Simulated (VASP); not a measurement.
**The low-index faces of Pd**

Which face of Pd is cheapest, and which holds its electrons hardest?

Main program and level: VASP 6.6.1; PBEsol; plane waves and PAW (Pd).

## 1. Starting point

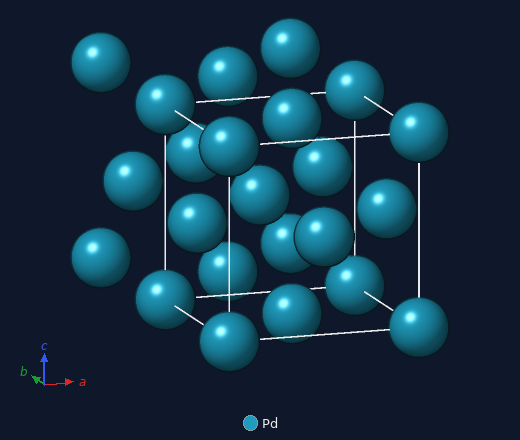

The cell as given, slightly off an axis (palladium blue). 1×2×1 cells are drawn. This picture shows the conventional cell, with its axes. Some periodic images of atoms are drawn too.

As a file:

```cif
data_structure
_symmetry_space_group_name_H-M 'Fm-3m'
_symmetry_Int_Tables_number 225
_cell_length_a 3.8900
_cell_length_b 3.8900
_cell_length_c 3.8900
_cell_angle_alpha 90.000
_cell_angle_beta 90.000
_cell_angle_gamma 90.000
_cell_volume 58.86
loop_
_atom_site_label
_atom_site_type_symbol
_atom_site_symmetry_multiplicity
_atom_site_Wyckoff_symbol
_atom_site_fract_x
_atom_site_fract_y
_atom_site_fract_z
_atom_site_occupancy
Pd1 Pd 4 a 0.00000 0.00000 0.00000 1
```

## 2. The bulk reference, job relaxation, k-mesh 17×17×17

The bulk crystal is relaxed first, so that the slabs are cut at this functional's lattice.

Input file INCAR:

```
SYSTEM = Pd
PREC = Accurate
ENCUT = 420
EDIFF = 1E-06
NELM = 120
ISMEAR = 1
SIGMA = 0.15
LREAL = .FALSE.
ALGO = Normal
GGA = PS
NBANDS = 11
LASPH = .TRUE.
LORBIT = 11
LWAVE = .FALSE.
LCHARG = .FALSE.
KPAR = 4
IBRION = 2
NSW = 30
ISIF = 3
EDIFFG = -0.01
POTIM = 0.4
```

Input file POSCAR:

```
Pd
1.0
    0.0000000000      1.9450000000      1.9450000000
    1.9450000000      0.0000000000      1.9450000000
    1.9450000000      1.9450000000      0.0000000000
Pd
1
Direct
    0.0000000000      0.0000000000      0.0000000000
```

Input file KPOINTS:

```
Automatic mesh
0
Gamma
17 17 17
0 0 0
```

PAW data sets: Pd (PBE family, release 64).

The run is started by

```console
> mpirun -np 4 vasp_std
```

The log of the run:

```text
[banner, memory and clock lines left out]
running    4 mpi-ranks, on    1 nodes
 distrk:  each k-point on    1 cores,    4 groups
 distr:  one band on    1 cores,    1 groups

 POSCAR found type information on POSCAR Pd
 POSCAR found :  1 types and       1 ions
|                                                                             |
|               ----> ADVICE to this user running VASP <----                  |
|                                                                             |
|     You enforced a specific xc type in the INCAR file but a different       |
|     [... a line on the potential file left out ...]
|     I HOPE YOU KNOW WHAT YOU ARE DOING!                                     |
|                                                                             |

 LDA part: xc-table for (Slater+PW92), standard interpolation
 POSCAR, INCAR and KPOINTS ok, starting setup
 FFT: planning ... GRIDC
 FFT: planning ... GRID_SOFT
 FFT: planning ... GRID
 WAVECAR not read
 entering main loop
       N       E                     dE             d eps       ncg     rms          rms(c)
DAV:   1     0.358185462716E+02    0.35819E+02   -0.45026E+03  3665   0.707E+02
DAV:   2    -0.587369795584E+01   -0.41692E+02   -0.40362E+02  4179   0.165E+02
DAV:   3    -0.634713359913E+01   -0.47344E+00   -0.47187E+00  4323   0.188E+01
DAV:   4    -0.634933121940E+01   -0.21976E-02   -0.21974E-02  4402   0.137E+00
DAV:   5    -0.634935518505E+01   -0.23966E-04   -0.23967E-04  4802   0.127E-01    0.839E+00
DAV:   6    -0.597029813243E+01    0.37906E+00   -0.15732E+00  4440   0.102E+01    0.371E+00
DAV:   7    -0.595908767729E+01    0.11210E-01   -0.34608E-02  4762   0.116E+00    0.196E+00
DAV:   8    -0.595445120655E+01    0.46365E-02   -0.20917E-03  4471   0.450E-01    0.131E-01
DAV:   9    -0.595438504599E+01    0.66161E-04   -0.29176E-04  4848   0.144E-01    0.147E-02
DAV:  10    -0.595439056878E+01   -0.55228E-05   -0.41435E-06  4549   0.182E-02    0.114E-02
DAV:  11    -0.595438992177E+01    0.64701E-06   -0.18918E-07  3071   0.414E-03
   1 F= -.59543899E+01 E0= -.59529392E+01  d E =-.595439E+01
 curvature:   0.00 expect dE= 0.000E+00 dE for cont linesearch  0.000E+00
 trial: gam= 0.00000 g(F)=  0.713E-62 g(S)=  0.771E-02 ort = 0.000E+00 (trialstep = 0.100E+01)
 search vector abs. value=  0.771E-02
 bond charge predicted
       N       E                     dE             d eps       ncg     rms          rms(c)
DAV:   1    -0.606616702461E+01   -0.11178E+00   -0.20191E+00  4080   0.137E+01    0.236E+00
DAV:   2    -0.595445344677E+01    0.11171E+00   -0.49046E-01  4365   0.554E+00    0.473E-01
DAV:   3    -0.595369924059E+01    0.75421E-03   -0.52693E-03  4927   0.463E-01    0.289E-01
DAV:   4    -0.595384043790E+01   -0.14120E-03   -0.13952E-03  4359   0.291E-01    0.363E-02
DAV:   5    -0.595382920826E+01    0.11230E-04   -0.35756E-05  4472   0.529E-02    0.128E-02
DAV:   6    -0.595383129397E+01   -0.20857E-05   -0.11250E-06  4796   0.719E-03    0.871E-04
DAV:   7    -0.595383134937E+01   -0.55404E-07   -0.71551E-08  2928   0.186E-03
   2 F= -.59538313E+01 E0= -.59525122E+01  d E =0.558572E-03
 trial-energy change:    0.000559  1 .order    0.000746   -0.007705    0.009197
 step:   0.4724(harm=  0.4559)  dis= 0.00000  next Energy=    -5.956230 (dE=-0.184E-02)
 bond charge predicted
       N       E                     dE             d eps       ncg     rms          rms(c)
DAV:   1    -0.598877832356E+01   -0.34947E-01   -0.56932E-01  4134   0.733E+00    0.124E+00
DAV:   2    -0.595627746228E+01    0.32501E-01   -0.15569E-01  4218   0.305E+00    0.335E-01
DAV:   3    -0.595621077362E+01    0.66689E-04   -0.45586E-04  4567   0.158E-01    0.203E-01
DAV:   4    -0.595624094653E+01   -0.30173E-04   -0.34187E-04  4406   0.125E-01    0.107E-02
DAV:   5    -0.595624222948E+01   -0.12830E-05   -0.27928E-06  4420   0.134E-02    0.707E-03
DAV:   6    -0.595624316260E+01   -0.93312E-06   -0.31775E-07  4182   0.402E-03
   3 F= -.59562432E+01 E0= -.59548556E+01  d E =-.185324E-02
 curvature:  -0.23 expect dE=-0.775E-10 dE for cont linesearch -0.775E-10
 trial: gam=-0.00021 g(F)=  0.117E-64 g(S)=  0.340E-09 ort = 0.162E-05 (trialstep = 0.894E+00)
 search vector abs. value=  0.100E-09
 reached required accuracy - stopping structural energy minimisation
```

Wall time 9.4 s (4 MPI ranks of AMD EPYC 7R43, shared host); peak memory 0.44 GiB.

The logs omit lines about the potential files and the build; timing stands in the text.

OUTCAR, selected parts (step 2):

```text
ion  position               nearest neighbor table
   1  0.000  0.000  0.000-

  LATTYP: Found a face centered cubic cell.
 ALAT       =     3.8900000000

 Subroutine GETGRP returns: Found 48 space group operations
 (whereof 48 operations were pure point group operations)

The static configuration has the point symmetry O_h .

 Found    165 irreducible k-points:

   k-points           NKPTS =    165   k-points in BZ     NKDIM =    165   number of bands    NBANDS=     11

   dimension x,y,z NGX =    18 NGY =   18 NGZ =   18
   dimension x,y,z NGXF=    36 NGYF=   36 NGZF=   36

   ENCUT  =  420.0 eV  30.87 Ry    5.56 a.u.   4.60  4.60  4.60*2*pi/ulx,y,z

   NELECT =      10.0000    total number of electrons

 k-points in reciprocal lattice and weights: Automatic mesh
   0.00000000  0.00000000  0.00000000       0.000
   0.05882353  0.00000000  0.00000000       0.002
   0.11764706  0.00000000  0.00000000       0.002
   0.17647059  0.00000000  0.00000000       0.002
   0.23529412  0.00000000  0.00000000       0.002
   0.29411765  0.00000000  0.00000000       0.002
   0.35294118  0.00000000  0.00000000       0.002
   0.41176471  0.00000000  0.00000000       0.002
   0.47058824  0.00000000  0.00000000       0.002
[...]
-0.29411765  0.47058824  0.17647059       0.005
  -0.29411765  0.47058824  0.23529412       0.005

 average (electrostatic) potential at core
       1 -70.2769

 E-fermi :   9.8747

 k-point     1 :       0.0000    0.0000    0.0000
  band No.  band energies     occupation
    ...
      2       6.9606      2.00000
      3       6.9606      2.00000
      4       6.9606      2.00000
      5       8.6381      2.00000
      6       8.6381      2.00000
      7      27.0354      0.00000
      8      31.9010      0.00000
      9      31.9010      0.00000
     10      31.9010      0.00000
     11      35.9130      0.00000

 k-point     2 :       0.0588    0.0000    0.0000
  band No.  band energies     occupation
    ...
      2       6.9137      2.00000
      3       7.0057      2.00000
      4       7.0057      2.00000
      5       8.6159      2.00000
      6       8.6159      2.00000
      7      27.1766      0.00000
      8      31.0594      0.00000
      9      32.0520      0.00000
     10      32.0520      0.00000
     11      35.9585      0.00000

 k-point     3 :       0.1176    0.0000    0.0000
  band No.  band energies     occupation
    ...
      2       6.7996      2.00000
      3       7.1213      2.00000
      4       7.1213      2.00000
      5       8.5719      2.00000
      6       8.5719      2.00000
      7      27.4829      0.00000
      8      29.4036      0.00000
      9      32.4787      0.00000
     10      32.4787      0.00000
     11      35.9821      0.00000

  Total       -0.0000542     -0.0000542     -0.0000542      0.0000000      0.0000000      0.0000000
  in kB       -0.0059881     -0.0059881     -0.0059881      0.0000000      0.0000000      0.0000000
  external PRESSURE =      -0.0059881 kB  Pullay stress =       0.0000000 kB

  energy-cutoff  :      420.00
  volume of cell :       14.51
      direct lattice vectors                 reciprocal lattice vectors
     0.000000000  1.935851304  1.935851304    -0.258284301  0.258284301  0.258284301
     1.935851304  0.000000000  1.935851304     0.258284301 -0.258284301  0.258284301
     1.935851304  1.935851304 -0.000000000     0.258284301  0.258284301 -0.258284301

 POSITION                                       TOTAL-FORCE (eV/Angst)
 -----------------------------------------------------------------------------------
      0.00000      0.00000      0.00000         0.000000      0.000000      0.000000
 -----------------------------------------------------------------------------------
    total drift:                                0.000000     -0.000000      0.000000

  FREE ENERGIE OF THE ION-ELECTRON SYSTEM (eV)
  ---------------------------------------------------
  free  energy   TOTEN  =        -5.9562431626 eV

  energy  without entropy=       -5.9520805242  energy(sigma->0) =       -5.95485562

 reached required accuracy - stopping structural energy minimisation

 total charge
# of ion       s       p       d       tot
------------------------------------------
    1        0.493   0.504   8.463   9.459

[... 3 further parts left out ...]
```

The PAW data sets were made with PBE, which is usual practice but a small mismatch for other functionals. The run keeps the 48 symmetry operations of its start, so it cannot find a distortion of lower symmetry.

The steps of the relaxation:

| step | energy less that of the first step (eV) | largest force (eV/Å) | pressure (GPa) | volume (Å³) |
| --- | --- | --- | --- | --- |
| 1 | 0.0000 | 0.0000 | -2.81 | 14.72 |
| 2 | 0.0006 | 0.0000 | 3.45 | 14.28 |
| 3 | -0.0019 | 0.0000 | 0.00 | 14.51 |

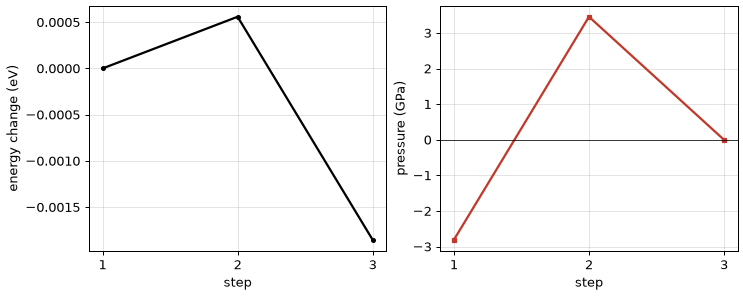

Energy and pressure along the relaxation.

| conventional cell, symmetrised | before | after | change |
| --- | --- | --- | --- |
| a (Å) | 3.890 | 3.872 | -0.5 % |
| b (Å) | 3.890 | 3.872 | -0.5 % |
| c (Å) | 3.890 | 3.872 | -0.5 % |
| volume (Å³/atom) | 14.72 | 14.51 | -1.4 % |

Final coordinates:

```xyz
1
Lattice="0.0000 1.9359 1.9359 1.9359 0.0000 1.9359 1.9359 1.9359 0.0000" Properties=species:S:1:pos:R:3 pbc="T T T"
Pd    0.0000    0.0000    0.0000
```

This step gave:

| Quantity | Value |
| --- | --- |
| electronic cycles | 24 |
| electrons | 10 |
| free energy (TOTEN) | -5.956 eV |
| energy at zero smearing | -5.955 eV |
| Fermi energy | 9.875 eV |
| metallic | yes |

The run ended after 3 ionic steps, 0.002 eV below its first step, once forces and stress met EDIFFG = -0.01.

Energy at zero smearing: -5.95486 eV.

## 3. The bulk reference, job self-consistent run, k-mesh 21×21×21

Input file INCAR:

```
SYSTEM = Pd
PREC = Normal
ENCUT = 320
EDIFF = 1E-06
NELM = 120
ISMEAR = 1
SIGMA = 0.15
LREAL = .FALSE.
ALGO = Fast
GGA = PS
NBANDS = 11
LASPH = .TRUE.
LORBIT = 11
LWAVE = .FALSE.
LCHARG = .FALSE.
KPAR = 4
```

Input file POSCAR:

```
Pd
1.0
    0.0000000000      1.9358513040      1.9358513040
    1.9358513040      0.0000000000      1.9358513040
    1.9358513040      1.9358513040      0.0000000000
Pd
1
Direct
    0.0000000000      0.0000000000      0.0000000000
```

Input file KPOINTS:

```
Automatic mesh
0
Gamma
21 21 21
0 0 0
```

The run is started by

```console
> mpirun -np 4 vasp_std
```

The log of the run:

```text
[banner, memory and clock lines left out]
running    4 mpi-ranks, on    1 nodes
 distrk:  each k-point on    1 cores,    4 groups
 distr:  one band on    1 cores,    1 groups

 POSCAR found type information on POSCAR Pd
 POSCAR found :  1 types and       1 ions
 [... a notice as in an earlier step ...]

 LDA part: xc-table for (Slater+PW92), standard interpolation
 POSCAR, INCAR and KPOINTS ok, starting setup
 FFT: planning ... GRIDC
 FFT: planning ... GRID_SOFT
 FFT: planning ... GRID
 WAVECAR not read
 entering main loop
       N       E                     dE             d eps       ncg     rms          rms(c)
DAV:   1     0.274347105965E+02    0.27435E+02   -0.37814E+03  6476   0.558E+02
DAV:   2    -0.600158869316E+01   -0.33436E+02   -0.32380E+02  7185   0.143E+02
DAV:   3    -0.634776623514E+01   -0.34618E+00   -0.34538E+00  7518   0.154E+01
DAV:   4    -0.634938549409E+01   -0.16193E-02   -0.16191E-02  7615   0.111E+00
DAV:   5    -0.634940252126E+01   -0.17027E-04   -0.17028E-04  8232   0.100E-01    0.865E+00
RMM:   6    -0.598532029790E+01    0.36408E+00   -0.49159E-01  6616   0.643E+00    0.389E+00
RMM:   7    -0.597211722759E+01    0.13203E-01   -0.82381E-03  7668   0.993E-01    0.205E+00
RMM:   8    -0.596743280038E+01    0.46844E-02   -0.13953E-03  7604   0.338E-01    0.117E-01
RMM:   9    -0.596743107830E+01    0.17221E-05   -0.16372E-04  8453   0.988E-02    0.238E-02
RMM:  10    -0.596743750949E+01   -0.64312E-05   -0.40066E-05  8206   0.447E-02    0.968E-03
RMM:  11    -0.596743855586E+01   -0.10464E-05   -0.11734E-05  7856   0.219E-02    0.539E-03
RMM:  12    -0.596743890419E+01   -0.34833E-06   -0.28688E-06  6467   0.128E-02
   1 F= -.59674389E+01 E0= -.59668427E+01  d E =-.178876E-02
```

Run time: 3.6 s. Hardware: 4 MPI ranks; peak memory 0.35 GiB.

OUTCAR, selected parts (step 3):

```text
  LATTYP: Found a face centered cubic cell.
 ALAT       =     3.8717026080

The static configuration has the point symmetry O_h .

 Found    286 irreducible k-points:

   k-points           NKPTS =    286   k-points in BZ     NKDIM =    286   number of bands    NBANDS=     11

   dimension x,y,z NGX =    12 NGY =   12 NGZ =   12
   dimension x,y,z NGXF=    24 NGYF=   24 NGZF=   24

   ENCUT  =  320.0 eV  23.52 Ry    4.85 a.u.   3.99  3.99  3.99*2*pi/ulx,y,z

   NELECT =      10.0000    total number of electrons

 E-fermi :   9.9139

 k-point     1 :       0.0000    0.0000    0.0000
  band No.  band energies     occupation
    ...
      2       6.9811      2.00000
      3       6.9811      2.00000
      4       6.9811      2.00000
      5       8.6592      2.00000
      6       8.6592      2.00000
      7      27.0342      0.00000
      8      31.8980      0.00000
      9      31.8980      0.00000
     10      31.8980      0.00000
     11      37.2589      0.00000

 k-point     2 :       0.0476    0.0000    0.0000
  band No.  band energies     occupation
    ...
      2       6.9496      2.00000
      3       7.0109      2.00000
      4       7.0109      2.00000
      5       8.6441      2.00000
      6       8.6441      2.00000
      7      27.1288      0.00000
      8      31.3184      0.00000
      9      31.9976      0.00000
     10      31.9976      0.00000
     11      37.6317      0.00000

  Total       -0.0496174     -0.0496174     -0.0496174     -0.0000000      0.0000000      0.0000000
  in kB       -5.4789676     -5.4789676     -5.4789676     -0.0000000      0.0000000      0.0000000
  external PRESSURE =      -5.4789676 kB  Pullay stress =       0.0000000 kB

  energy-cutoff  :      320.00
  volume of cell :       14.51
      direct lattice vectors                 reciprocal lattice vectors
     0.000000000  1.935851304  1.935851304    -0.258284301  0.258284301  0.258284301
     1.935851304  0.000000000  1.935851304     0.258284301 -0.258284301  0.258284301
     1.935851304  1.935851304  0.000000000     0.258284301  0.258284301 -0.258284301

 POSITION                                       TOTAL-FORCE (eV/Angst)
 -----------------------------------------------------------------------------------
      0.00000      0.00000      0.00000         0.000000      0.000000      0.000000
 -----------------------------------------------------------------------------------
    total drift:                               -0.000000     -0.000000     -0.000000

  FREE ENERGIE OF THE ION-ELECTRON SYSTEM (eV)
  ---------------------------------------------------
  free  energy   TOTEN  =        -5.9674389042 eV

  energy  without entropy=       -5.9656501451  energy(sigma->0) =       -5.96684265

 total charge
# of ion       s       p       d       tot
------------------------------------------
    1        0.491   0.501   8.459   9.451

[... 2 parts as in an earlier step ...]

[... 6 further parts left out ...]
```

Numbers from this step:

| Quantity | Value |
| --- | --- |
| electronic cycles | 12 |
| free energy (TOTEN) | -5.967 eV |
| energy at zero smearing | -5.967 eV |
| Fermi energy | 9.914 eV |

Energy at zero smearing: -5.96684 eV.

The run ends at a pressure of -0.55 GPa.

(Continued in part 2 of 4.)

[Lines on the potential files, build, host, timing and source positions are cut from VASP's logs without a mark.]

[Logs are printed without paths, hosts, clocks, repeated set-up lines and the standing remarks that a program may print on its own settings, such as how far it seeks lower states.]

[Hosts, paths, dates, database ids (printed as entryN), source tags and the programs' standing remarks are cut or masked in the printed files.]

[Runs that stopped without an error message from VASP are left out.]

[In band tables of VASP the shares of atoms and orbitals are scaled to a sum of 1 inside the atoms' spheres.]
